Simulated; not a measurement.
# C2H6FNSi: molecular dynamics, part 2 of 2

Purpose: to follow the molecule's vibrations and see whether its bonds hold. The start is relaxed first. Runs: 383 steps of 0.5 fs at constant energy, with velocities drawn for 1000 K; 400 steps of 0.5 fs at constant energy, with velocities drawn for 500 K. SMILES of the start: N=C([SiH3])CF.

RKS PBE-D4/STO-3G. Earlier steps stand in the parts before.

**7. The trajectory**

The trajectory, every 20 steps (energies from step 0):

| time (fs) | T (K) | potential energy change (meV/atom) | total energy change (meV/atom) |
| --- | --- | --- | --- |
| 0.0 | 1000 | 0.0 | 0.00 |
| 10.0 | 364 | 67.5 | 0.22 |
| 20.0 | 398 | 63.8 | 0.11 |
| 30.0 | 634 | 38.9 | 0.20 |
| 40.0 | 557 | 47.0 | 0.17 |
| 50.0 | 450 | 58.4 | 0.22 |
| 60.0 | 414 | 62.1 | 0.20 |
| 70.0 | 645 | 37.8 | 0.24 |
| 80.0 | 440 | 59.5 | 0.26 |
| 90.0 | 383 | 65.5 | 0.25 |
| 100.0 | 624 | 40.0 | 0.21 |
| 110.0 | 523 | 50.7 | 0.24 |
| 120.0 | 435 | 59.9 | 0.20 |
| 130.0 | 461 | 57.2 | 0.19 |
| 140.0 | 650 | 37.2 | 0.21 |
| 150.0 | 502 | 52.9 | 0.20 |
| 160.0 | 356 | 68.4 | 0.25 |
| 170.0 | 499 | 53.2 | 0.22 |
| 180.0 | 627 | 39.7 | 0.32 |
| 190.0 | 497 | 53.4 | 0.25 |
| 191.5 | 502 | 52.8 | 0.09 |

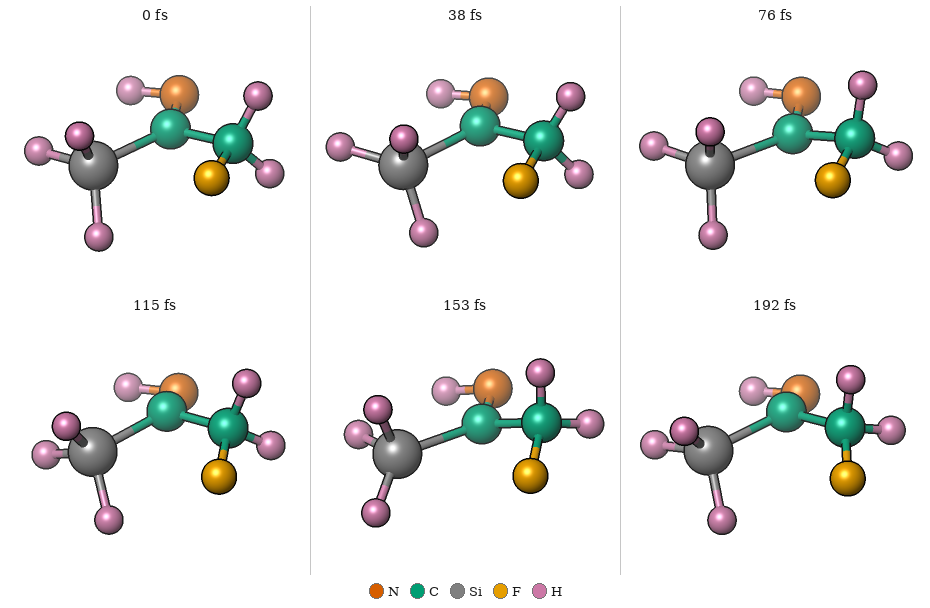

The system at six times, viewed from a free direction. Sticks join atoms within a bonding distance in each frame.

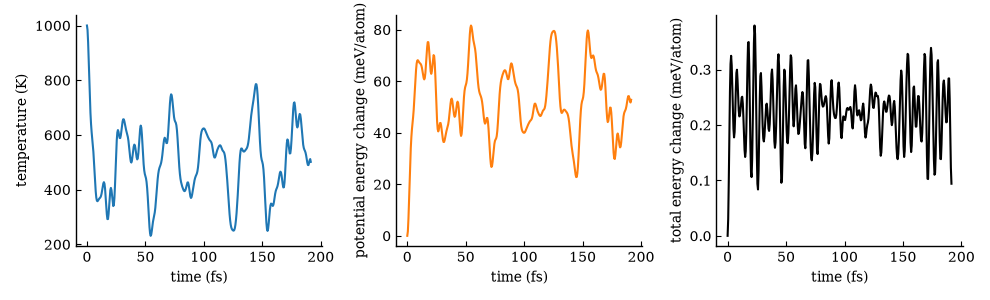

Traces against time; each panel has its own scale.

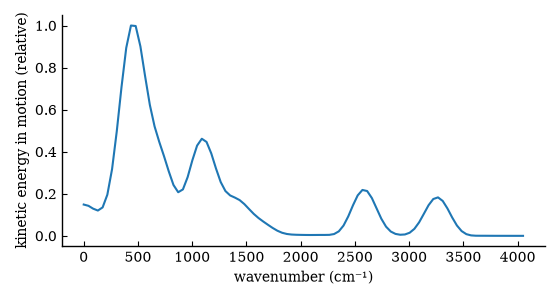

Power spectrum of the mass-weighted velocities; a run of 192 fs resolves no finer than about 350 cm⁻¹.

Maxima of the velocity power spectrum (cm⁻¹, relative height; resolution about 350 cm⁻¹): 440 (100), 1090 (46), 2570 (22), 3270 (18).

**8. Positions and forces**

Positions (Å) and forces (eV/Å):

```xyz
11
time_fs=24.0 T=416 dE=0.6828
N    -1.787   -0.260    0.507   -1.433    0.110    2.149
C    -0.615    0.007    0.012    1.119   -0.590    0.128
Si    1.072    0.288    1.008   -1.813   -0.264   -0.172
C    -0.408   -0.272   -1.529   -2.262    2.235    0.393
F     0.918   -0.043   -1.628    3.842    0.102   -1.300
H    -1.706   -0.106    1.618   -0.183   -0.137   -1.211
H     2.003    1.304    0.685    0.167    1.323   -0.279
H     1.944   -0.807    1.052    0.555   -1.618   -0.377
H     0.616    0.330    2.392   -0.073    0.513   -0.007
H    -0.731   -1.268   -1.863   -0.223   -1.109    0.016
H    -1.005    0.480   -2.182    0.306   -0.565    0.660
11
time_fs=48.0 T=526 dE=0.5540
N    -1.892   -0.255    0.610    0.060   -0.198   -2.358
C    -0.655   -0.059    0.173    0.711   -0.170   -0.973
Si    0.985    0.272    0.947   -0.062    0.821    2.130
C    -0.263   -0.162   -1.391   -2.675   -1.923   -1.006
F     1.073   -0.067   -1.784    0.700    0.205    0.874
H    -1.824   -0.175    1.650    0.048    0.235    1.827
H     1.523    1.360    0.194    0.572    0.503   -0.104
H     1.738   -0.915    0.876    0.905   -0.996   -0.332
H     0.920    0.583    2.389   -0.124    0.102   -0.520
H    -0.665   -1.182   -1.782    0.248    0.851    0.563
H    -0.858    0.583   -1.962   -0.381    0.569   -0.102
11
time_fs=72.0 T=749 dE=0.2940
N    -1.869   -0.245    0.530    0.424    0.150    0.949
C    -0.604   -0.186    0.105   -0.064    1.011    0.447
Si    1.057    0.304    1.006   -1.698    0.679    0.341
C    -0.404   -0.137   -1.458    1.100   -0.558   -0.552
F     1.023   -0.106   -1.733   -1.336   -0.029    0.270
H    -1.835   -0.054    1.636    0.082   -0.436   -1.088
H     1.493    1.565    0.390    0.336   -0.495   -0.023
H     1.906   -0.861    0.907    0.560    0.064    0.129
H     0.738    0.709    2.422    0.249   -0.679   -0.936
H    -0.900   -0.995   -2.017    0.241    0.196    0.438
H    -0.895    0.799   -1.845    0.105    0.096    0.025
11
time_fs=96.0 T=528 dE=0.5515
N    -1.781   -0.299    0.488    0.606   -0.024    0.456
C    -0.554   -0.027    0.013   -1.781   -0.201    1.591
Si    1.068    0.309    1.044   -0.050    1.216    0.241
C    -0.500   -0.111   -1.521    3.028    1.757   -0.204
F     0.960   -0.178   -1.676   -1.099    0.028   -0.917
H    -1.723   -0.323    1.586    0.170    0.227   -0.346
H     1.677    1.669    0.805   -0.594   -0.980   -0.161
H     2.217   -0.640    0.935   -0.913    0.210    0.161
H     0.491    0.454    2.434    0.646   -0.536   -0.948
H    -0.989   -1.020   -1.882   -0.487   -0.914   -0.470
H    -0.950    0.798   -2.078    0.474   -0.783    0.597
11
time_fs=119.5 T=463 dE=0.6265
N    -1.783   -0.357    0.618    0.192    0.223   -2.752
C    -0.619    0.095    0.118   -0.810   -1.134    0.069
Si    0.948    0.325    1.027    3.579   -0.077   -0.166
C    -0.342   -0.070   -1.438    0.624   -0.486   -1.058
F     1.060   -0.242   -1.851   -1.954    0.242    1.102
H    -1.748   -0.233    1.659    0.299    0.317    1.670
H     1.776    1.535    0.768   -0.878   -0.202    0.234
H     1.850   -0.696    0.360   -0.842    0.511    0.912
H     0.878    0.074    2.462   -0.258    0.046   -0.093
H    -0.947   -0.965   -1.814    0.251    0.659    0.163
H    -0.711    0.865   -1.944   -0.203   -0.100   -0.082
11
time_fs=143.5 T=762 dE=0.2788
N    -1.814   -0.300    0.545   -0.237    0.025    1.243
C    -0.589   -0.087    0.093    1.279    0.146   -0.321
Si    1.032    0.345    1.076   -0.330   -0.851   -0.985
C    -0.361   -0.028   -1.497   -1.175   -1.281   -0.162
F     0.977   -0.264   -1.838    0.502   -0.054    0.232
H    -1.762   -0.238    1.676    0.081   -0.129   -1.507
H     1.210    1.761    0.819    0.497    0.080    0.006
H     2.211   -0.550    0.885   -0.560    0.703   -0.325
H     0.674    0.140    2.428   -0.308    0.086    1.152
H    -1.041   -0.808   -2.043    0.556    1.014    0.760
H    -0.651    0.996   -1.845   -0.306    0.260   -0.095
11
time_fs=167.5 T=419 dE=0.6786
N    -1.741   -0.280    0.422   -2.184   -0.530    1.011
C    -0.499   -0.185    0.075    1.089    1.291   -0.339
Si    1.053    0.362    1.121   -0.832   -1.384   -1.926
C    -0.402    0.000   -1.491   -1.344    1.405    0.927
F     0.871   -0.278   -1.805    3.662   -0.458   -1.677
H    -1.785   -0.264    1.497   -0.079   -0.130    0.543
H     1.137    1.703    0.653    0.715    0.847   -0.064
H     2.219   -0.501    1.051    0.234    0.208   -0.476
H     0.694    0.303    2.461   -0.696    0.181    1.821
H    -1.103   -0.680   -2.005   -0.831   -0.512   -0.261
H    -0.711    1.084   -1.792    0.268   -0.915    0.440
11
time_fs=191.5 T=502 dE=0.5808
N    -1.805   -0.418    0.582    0.599    0.467   -1.536
C    -0.636    0.075    0.144    1.795   -1.102   -0.044
Si    0.985    0.361    1.097    0.112   -0.405    0.225
C    -0.266    0.002   -1.421   -2.443    0.936   -1.216
F     0.986   -0.312   -1.984    0.535   -0.205    1.331
H    -1.764   -0.325    1.648    0.001    0.166    0.735
H     1.782    1.517    0.830   -0.003    0.804   -0.378
H     1.863   -0.740    0.759   -0.038   -0.306   -0.073
H     0.769    0.316    2.508   -0.267   -0.027    0.726
H    -1.024   -0.685   -1.880   -0.235   -0.128    0.012
H    -0.534    1.036   -1.819   -0.056   -0.201    0.218
```

On run 1: The temperature starts at 1000 K and averages 517 K in the second half, where it ranges from 249 to 786 K; a mean near half the start is what vibrations about a minimum give, since they share energy equally between motion and strain. The total energy strays from its start by at most 0.38 meV/atom, 0.7 % of the mean kinetic energy, which is good for a step of 0.5 fs. No bond forms or breaks.

**9. Run 2**

400 steps of 0.5 fs at constant energy, with velocities drawn for 500 K, starting from the last frame of an earlier run, with new velocities. H is given a mass of 10 u.

input.yaml

```yaml
crystal:
  periodic: [false, false, false]
  atoms:
    - { symbol: "N", position_ang: [-1.805347, -0.418064, 0.581765] }
    - { symbol: C, position_ang: [-0.636399, 0.075029, 0.144203] }
    - { symbol: Si, position_ang: [0.984898, 0.360637, 1.097202] }
    - { symbol: C, position_ang: [-0.266172, 0.00171, -1.420535] }
    - { symbol: F, position_ang: [0.985691, -0.311785, -1.984447] }
    - { symbol: H, position_ang: [-1.763643, -0.325004, 1.647979] }
    - { symbol: H, position_ang: [1.781599, 1.516606, 0.830162] }
    - { symbol: H, position_ang: [1.863157, -0.740221, 0.759491] }
    - { symbol: H, position_ang: [0.769238, 0.316364, 2.507623] }
    - { symbol: H, position_ang: [-1.024435, -0.685417, -1.8797] }
    - { symbol: H, position_ang: [-0.534481, 1.03603, -1.819016] }
basis:
  gaussian: { orbitals: STO-3G }
hamiltonian:
  xc: pbe
  dispersion: d4
md:
  timestep: 0.5
  n_steps: 400
  ensemble: nve
  temperature: 500.0
  initial_velocities: maxwell_boltzmann
  seed: 496922
  masses: [{ species: H, mass: 10.0 }]
scf:
  lower_state_search: "off"
```

Started as:

```
dft run input.yaml --threads 1 --pin off --max-ram 2048MiB --backend cpu --events-out ev --progress --plain --runs-dir out
```

Standard output, shortened:

```text
Warning: RAYON_NUM_THREADS=1 ignored (pool sized by the plan → 1); use --threads N
[...]
Functional definition: PBE
[...]
510 factors; integrals over basis functions are off by at most 1.3e-5 eV
[...]
mean field -14066.56926082 eV, -516.9368856722 hartree, gradient 3.6e-6 eV, S^2 0.000000; 0 other end points of the search recorded, 0 dependent functions left out
[...]
reference -14066.56928212 eV, -516.9368864548 hartree; 24, 24 occupied and 11, 11 virtual orbitals, 510 factors
[...]
md step    60: t =    30.00 fs  T =   442.3 K  F+E_penalty+E_count = -14066.71511120 eV  E_kin = 0.514493 eV  conserved = -14066.20061782 eV  (14 SCF iters)
[...]
md step    78: t =    39.00 fs  T =   471.3 K  F+E_penalty+E_count = -14066.74875596 eV  E_kin = 0.548279 eV  conserved = -14066.20047737 eV  (21 SCF iters)
md step    79: t =    39.50 fs  T =   472.7 K  F+E_penalty+E_count = -14066.75037466 eV  E_kin = 0.549897 eV  conserved = -14066.20047722 eV  (21 SCF iters)
```

**10. The log goes on: dynamics from the last frame of an earlier run**

The log, continued, shortened:

```text
md step    80: t =    40.00 fs  T =   475.7 K  F+E_penalty+E_count = -14066.75388016 eV  E_kin = 0.553394 eV  conserved = -14066.20048613 eV  (21 SCF iters)
[...]
md step   106: t =    53.00 fs  T =   605.4 K  F+E_penalty+E_count = -14066.90503784 eV  E_kin = 0.704339 eV  conserved = -14066.20069880 eV  (13 SCF iters)
[...]
md step   132: t =    66.00 fs  T =   434.6 K  F+E_penalty+E_count = -14066.70633786 eV  E_kin = 0.505610 eV  conserved = -14066.20072743 eV  (21 SCF iters)
[...]
md step   158: t =    79.00 fs  T =   483.5 K  F+E_penalty+E_count = -14066.76323101 eV  E_kin = 0.562492 eV  conserved = -14066.20073943 eV  (20 SCF iters)
[...]
md step   183: t =    91.50 fs  T =   645.0 K  F+E_penalty+E_count = -14066.95120328 eV  E_kin = 0.750407 eV  conserved = -14066.20079649 eV  (21 SCF iters)
md step   184: t =    92.00 fs  T =   637.3 K  F+E_penalty+E_count = -14066.94217314 eV  E_kin = 0.741357 eV  conserved = -14066.20081613 eV  (21 SCF iters)
```

**11. The log goes on: dynamics from the last frame of an earlier run**

Output, continued, shortened:

```text
md step   185: t =    92.50 fs  T =   626.2 K  F+E_penalty+E_count = -14066.92933995 eV  E_kin = 0.728517 eV  conserved = -14066.20082331 eV  (21 SCF iters)
[...]
md step   206: t =   103.00 fs  T =   422.2 K  F+E_penalty+E_count = -14066.69189471 eV  E_kin = 0.491145 eV  conserved = -14066.20074988 eV  (21 SCF iters)
[...]
Atom 8 at     0.773381     0.202307     2.536936 Å, force     0.224986     0.025071    -0.624665 eV/Å
Atom 9 at    -0.928197    -0.925352    -1.824791 Å, force     0.289006    -0.289147    -0.009443 eV/Å
Atom 10 at    -0.917565     0.880129    -2.093310 Å, force     0.834232    -1.164980     1.099692 eV/Å
Dipole moment:     0.203762     0.039598     0.138210 e Å
Checks for a lower state left out: stability, starts, cluster_reference, orbital_swaps, neighbouring_geometries, increment
```

Wall time 8.4 min (1 thread of Arm Neoverse V2, shared host); peak memory 0.2 GiB.

**12. The trajectory**

One step in 29; energies are changes from step 0:

| time (fs) | T (K) | potential energy change (meV/atom) | total energy change (meV/atom) |
| --- | --- | --- | --- |
| 0.0 | 500 | 0.0 | 0.00 |
| 14.5 | 616 | -12.3 | 0.00 |
| 29.0 | 417 | 8.7 | 0.02 |
| 43.5 | 523 | -2.4 | 0.01 |
| 58.0 | 515 | -1.6 | 0.01 |
| 72.5 | 229 | 28.7 | 0.04 |
| 87.0 | 644 | -15.2 | 0.02 |
| 101.5 | 391 | 11.6 | 0.02 |
| 116.0 | 641 | -15.0 | -0.01 |
| 130.5 | 530 | -3.1 | 0.01 |
| 145.0 | 405 | 10.1 | 0.01 |
| 159.5 | 472 | 2.9 | 0.01 |
| 174.0 | 552 | -5.4 | 0.01 |
| 188.5 | 492 | 0.9 | 0.02 |
| 200.0 | 622 | -12.9 | 0.01 |

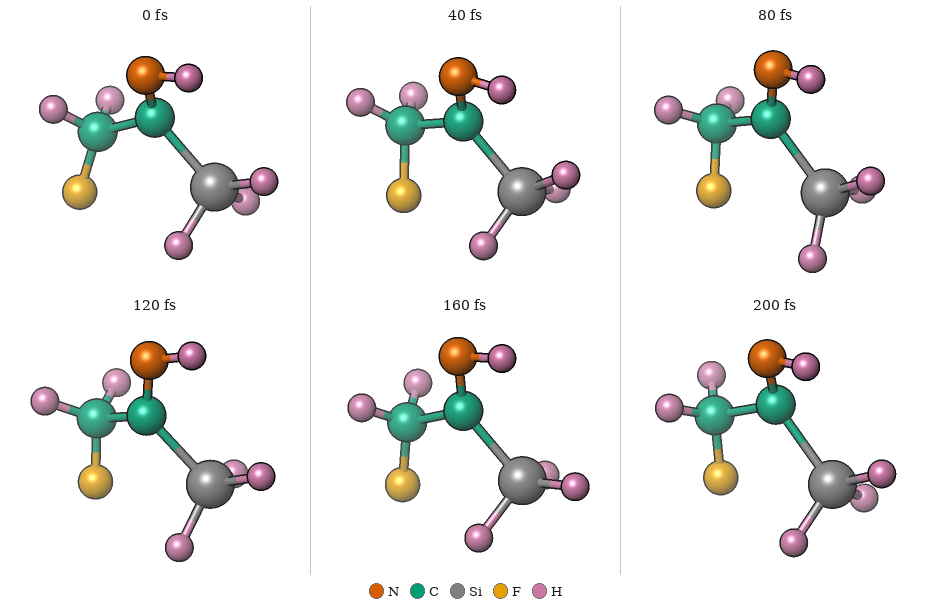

The system at six times, viewed from a free direction. Sticks join atoms within a bonding distance in each frame.

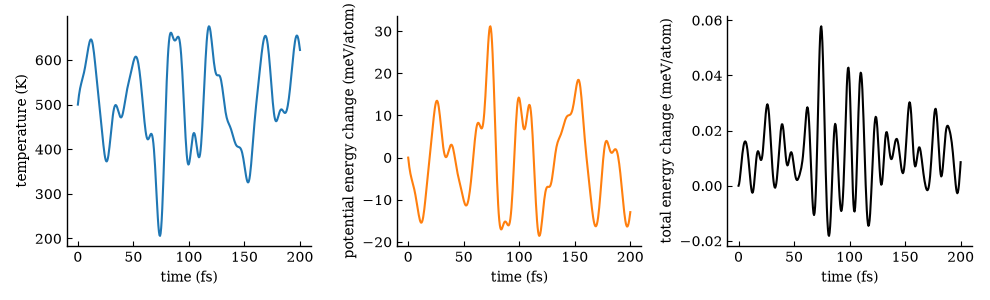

Traces against time; each panel has its own scale.

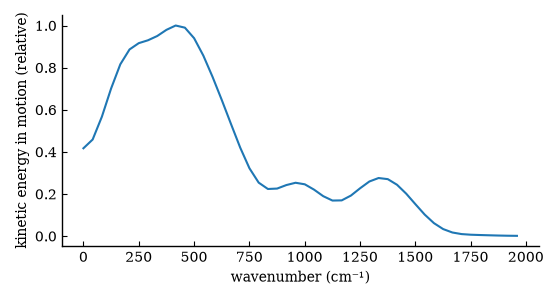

Power spectrum of the mass-weighted velocities; a run of 200 fs resolves no finer than about 330 cm⁻¹.

Maxima of the velocity power spectrum (cm⁻¹, relative height; resolution about 330 cm⁻¹): 420 (100), 960 (25), 1330 (28).

**13. Positions and forces**

Extended XYZ, with forces in eV/Å:

```xyz
11
time_fs=25.0 T=376 dE=0.1442
N    -1.654   -0.350    0.551   -2.535   -0.771   -0.599
C    -0.521   -0.008    0.025    0.741    1.533    1.646
Si    1.012    0.349    1.129    0.275   -1.708   -2.096
C    -0.362    0.041   -1.505   -1.767   -0.441    0.126
F     0.949   -0.350   -1.651    1.963   -0.152   -1.631
H    -1.529   -0.263    1.597   -0.044   -0.117    1.161
H     1.650    1.591    0.787    0.245    0.445    0.105
H     1.808   -0.797    0.532   -0.019    0.953    1.368
H     0.622    0.260    2.536    0.149   -0.089   -0.205
H    -1.095   -0.727   -1.998    0.667    1.192    0.368
H    -0.608    1.118   -1.842    0.326   -0.845   -0.244
11
time_fs=50.0 T=596 dE=-0.1116
N    -1.775   -0.303    0.647   -0.366    0.124   -1.880
C    -0.640    0.098    0.084    1.424   -0.611    0.732
Si    1.044    0.301    0.992   -0.185   -0.333   -0.025
C    -0.337    0.051   -1.427   -2.223   -0.371   -1.942
F     1.012   -0.338   -1.609   -0.288   -0.002    0.128
H    -1.554   -0.335    1.680    0.092    0.161    1.325
H     1.536    1.673    0.802    0.232   -0.436   -0.041
H     2.019   -0.808    0.758   -0.404    0.825    0.002
H     0.600    0.146    2.358    0.165    0.126    0.468
H    -1.122   -0.583   -1.994    1.054   -0.517    0.775
H    -0.558    0.993   -1.985    0.499    1.035    0.460
11
time_fs=75.0 T=223 dE=0.3224
N    -1.820   -0.210    0.676   -0.665    0.212   -3.300
C    -0.656    0.013    0.095    0.595    0.348    0.436
Si    1.058    0.221    0.921   -1.589    1.913    1.258
C    -0.411    0.111   -1.470   -0.566   -1.726   -0.698
F     0.940   -0.310   -1.618    0.693    0.107    0.491
H    -1.735   -0.339    1.701    0.828   -0.058    2.021
H     1.543    1.600    0.777   -0.198   -0.266   -0.244
H     2.169   -0.586    0.923    1.782   -1.763   -0.774
H     0.677    0.105    2.320   -0.101    0.169    0.179
H    -1.037   -0.795   -1.936    0.344    2.412    0.081
H    -0.425    1.177   -1.952   -1.123   -1.349    0.550
11
time_fs=100.0 T=367 dE=0.1552
N    -1.863   -0.163    0.514   -0.877   -0.176   -1.946
C    -0.630   -0.061    0.095    1.704   -0.355    0.302
Si    1.093    0.200    1.036   -0.021   -0.039   -0.496
C    -0.364   -0.002   -1.406   -1.433   -0.057   -1.734
F     1.026   -0.285   -1.559   -0.753    0.433   -0.582
H    -1.764   -0.194    1.532   -0.220    0.018    3.090
H     1.500    1.557    0.631   -0.211   -0.214    0.370
H     2.347   -0.612    0.751   -1.379    0.262    0.394
H     0.699    0.165    2.470    0.457    0.016   -0.585
H    -1.115   -0.579   -2.087    1.378   -0.777    1.114
H    -0.765    0.994   -1.751    1.356    0.888    0.073
11
time_fs=125.0 T=566 dE=-0.0771
N    -1.800   -0.185    0.533   -1.973   -0.354   -2.273
C    -0.568   -0.206    0.133    1.049    1.134    0.879
Si    1.050    0.216    1.070    0.707   -1.836   -1.101
C    -0.344   -0.010   -1.412   -0.789   -0.555   -0.457
F     0.998   -0.166   -1.707    1.533   -0.042   -0.294
H    -1.950   -0.030    1.548    0.527   -0.135    2.104
H     1.390    1.520    0.626    0.354    0.947   -0.190
H     2.135   -0.741    0.652   -0.733    0.724    0.528
H     0.889    0.221    2.491   -0.172   -0.072    0.618
H    -0.933   -0.777   -2.035   -0.182    0.949    0.445
H    -0.640    1.080   -1.613   -0.323   -0.758   -0.260
11
time_fs=150.0 T=363 dE=0.1591
N    -1.944   -0.202    0.554    1.442   -0.020   -2.477
C    -0.654   -0.082    0.183    1.528   -0.235    0.644
Si    1.033    0.220    1.080   -1.159    0.104   -0.397
C    -0.222   -0.063   -1.384   -1.740    1.584   -0.294
F     1.112   -0.055   -1.904   -0.677   -0.663    1.466
H    -1.932   -0.071    1.599    0.052    0.062    1.479
H     1.383    1.555    0.644    0.488    0.045   -0.153
H     1.895   -0.852    0.662    0.490   -0.078   -0.316
H     1.046    0.214    2.500   -0.281    0.000    0.983
H    -0.875   -0.818   -1.865    0.001   -0.415   -0.606
H    -0.638    0.961   -1.652   -0.143   -0.383   -0.328
11
time_fs=175.0 T=520 dE=-0.0231
N    -1.758   -0.165    0.478   -1.368   -0.325   -1.794
C    -0.511    0.024    0.128   -1.270    0.000    0.508
Si    1.031    0.225    1.143    0.913    2.054    0.291
C    -0.341    0.007   -1.432   -0.393    1.547   -0.532
F     1.012   -0.068   -1.740    0.947    0.283   -0.605
H    -1.861   -0.220    1.512    0.206    0.152    1.999
H     1.589    1.531    0.623   -0.188   -1.027    0.720
H     1.791   -0.837    0.619    1.162   -0.960   -0.067
H     1.012    0.197    2.650   -0.393   -0.008   -1.206
H    -0.863   -0.876   -1.851   -0.548   -0.607   -0.096
H    -0.884    0.940   -1.920    0.933   -1.109    0.781
11
time_fs=200.0 T=622 dE=-0.1423
N    -1.875   -0.230    0.499    0.275    0.220   -0.460
C    -0.669    0.156    0.113    1.785   -0.946   -0.859
Si    1.106    0.258    1.090   -0.906    0.046   -0.609
C    -0.410    0.004   -1.470   -0.410    2.230   -0.346
F     0.999    0.007   -1.670   -0.600   -0.188   -0.015
H    -1.775   -0.296    1.552   -0.428    0.108    1.391
H     1.914    1.465    0.795   -0.548   -0.337    0.153
H     1.969   -0.888    0.716   -0.516    0.296    0.279
H     0.773    0.202    2.537    0.225    0.025   -0.625
H    -0.928   -0.925   -1.825    0.289   -0.289   -0.009
H    -0.918    0.880   -2.093    0.834   -1.165    1.100
```

On run 2: The temperature starts at 500 K and averages 502 K in the second half, where it ranges from 326 to 675 K. The total energy strays from its start by at most 0.06 meV/atom, 0.1 % of the mean kinetic energy, so a step of 0.5 fs is short enough over this time. The bonding pattern survives the run.

**14. Results**

This closing draws on all 2 parts.

```
                                 quantity                                    value
                  relaxation of the start                 21 moves, 1.091 eV lower
                            run 1: length                      383 steps of 0.5 fs
  run 1: temperature, first and last step                           1000 and 502 K
          run 1: temperature, second half            mean 517 K, from 249 to 786 K
     run 1: potential energy, second half  +51 meV/atom from this run's first step
run 1: largest change of the total energy                            0.38 meV/atom
            run 1: bonds formed or broken                                        0
                            run 2: length                      400 steps of 0.5 fs
  run 2: temperature, first and last step                            500 and 622 K
          run 2: temperature, second half            mean 502 K, from 326 to 675 K
     run 2: potential energy, second half   -0 meV/atom from this run's first step
run 2: largest change of the total energy                            0.06 meV/atom
            run 2: bonds formed or broken                                        0
```

In words: Mean temperatures of the second halves: 517 K, 502 K. No bond formed or broke in any run. A run of 200 fs with 11 atoms shows the motion but fixes no equilibrium value. The basis is very small, so the numbers are rough.
